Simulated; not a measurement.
## Electronic structure of ScTl$_{2}$P$_{3}$ in real space

The calculation's input:

```
crystal:
  lattice:
    - [-2.13176662, 3.01868647, 6.4593225]
    - [2.13176662, -3.01868647, 6.4593225]
    - [2.13176662, 3.01868647, -6.4593225]
  atoms:
    - { symbol: Sc, position: [0.0, 0.0, 0.0] }
    - { symbol: Tl, position: [0.66414426, 0.66414426, 0.0] }
    - { symbol: Tl, position: [0.33585574, 0.33585574, 0.0] }
    - { symbol: P, position: [0.5, 0.0, 0.5] }
    - { symbol: P, position: [0.16675615, 0.66675615, 0.5] }
    - { symbol: P, position: [0.83324385, 0.33324385, 0.5] }
kpoints:
  mp_grid: { grid: [6, 6, 6] }
hamiltonian:
  xc: pbesol
scf:
  occupations: { method: fermi_dirac, width: 0.03 }
relax:
  f_tol: 0.01
  cell: {}
  max_steps: 120
output:
  write_density: true
  write_potential: true
  elf: true
  volumetric_format: npy
```

Run with:

```sh
dft run input.yaml --threads 2 --pin off --max-ram 2211MiB --backend cpu --events-out ev --progress --plain --runs-dir out
```

Below, planes, directions and counts refer to the conventional cell (a = 3.88 Å, b = 5.45 Å, c = 11.99 Å, α = 90.00°, β = 90.00°, γ = 90.00°).

The fields are those of the run's last geometry, not of the input's.

Space group Immm; a cell that goes back to a database of computed crystals (as listed there, or changed since), not necessarily the ambient phase; started from the NaPr2Se3-71 prototype, which need not be the ambient phase.

The calculation used DFT, PBEsol, plane waves, PAW.

The density is the valence pseudo-density of a PAW calculation; it isn't the true density close to the nuclei.

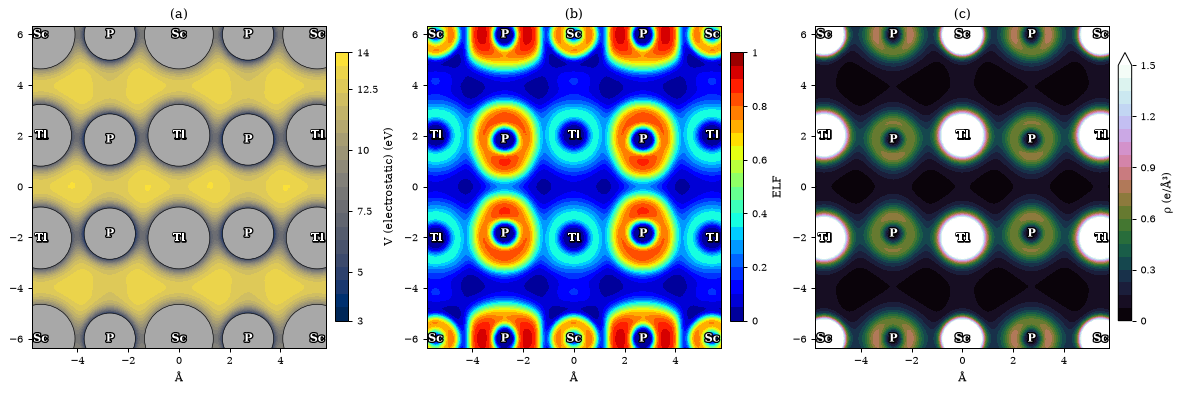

Figure 1. (a) electrostatic potential energy of an electron; (b) electron localisation function; (c) valence pseudo-density on the (100) plane of the conventional cell. Grey discs cover the atomic cores in the potential map.

> Describe what can be read from this map.

- The section cuts through Sc, Tl and P sites.
- Tl–P (2.73 Å): ρ at the midpoint is about 0.34 e/Å³; the ELF peaks at about 0.80 in the valence shell of P, 0.9 Å from its nucleus, and drops to about 0.30 between the two atoms.
- Between the atoms the lowest density in this plane is 0.04 e/Å³.
- The features right at Sc lie inside the PAW spheres, where the map follows smoothed inner orbitals and isn't to be read closely.
- Outside the cores the potential energy rises away from the atoms and is highest about 2.3 Å from the nearest atoms; its zero is arbitrary.

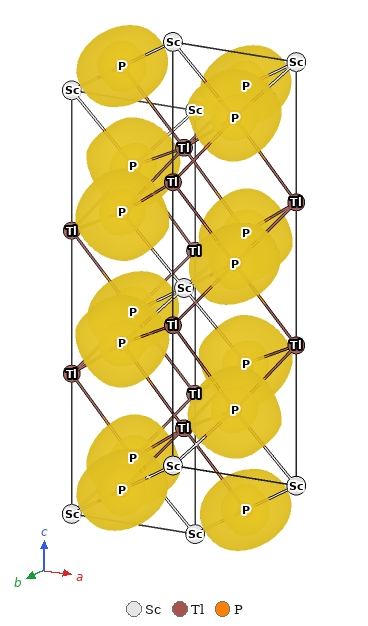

Figure 2. Isosurface of the ELF at 0.7 (yellow), seen at an oblique angle. Core shells and regions of very low density are left out. Sticks mark near contacts.

> What do the ELF domains correspond to?

The ELF exceeds this value in six regions wrapped around P (the valence shell of each), counted in one cell of 12 atoms. Regions shared between cells count once. Profiles from the grid: Sc–P (2.68 Å): the ELF peaks at about 0.90 in the valence shell of P, 0.9 Å from its nucleus, and is about 0.50 at the midpoint.

The PBEsol relaxation behind this (6 atoms in its input) needed 49 s of wall time on 2 threads of Arm Neoverse V2, with a peak memory of 0.62 GiB. The host was shared, and the program was a development build.
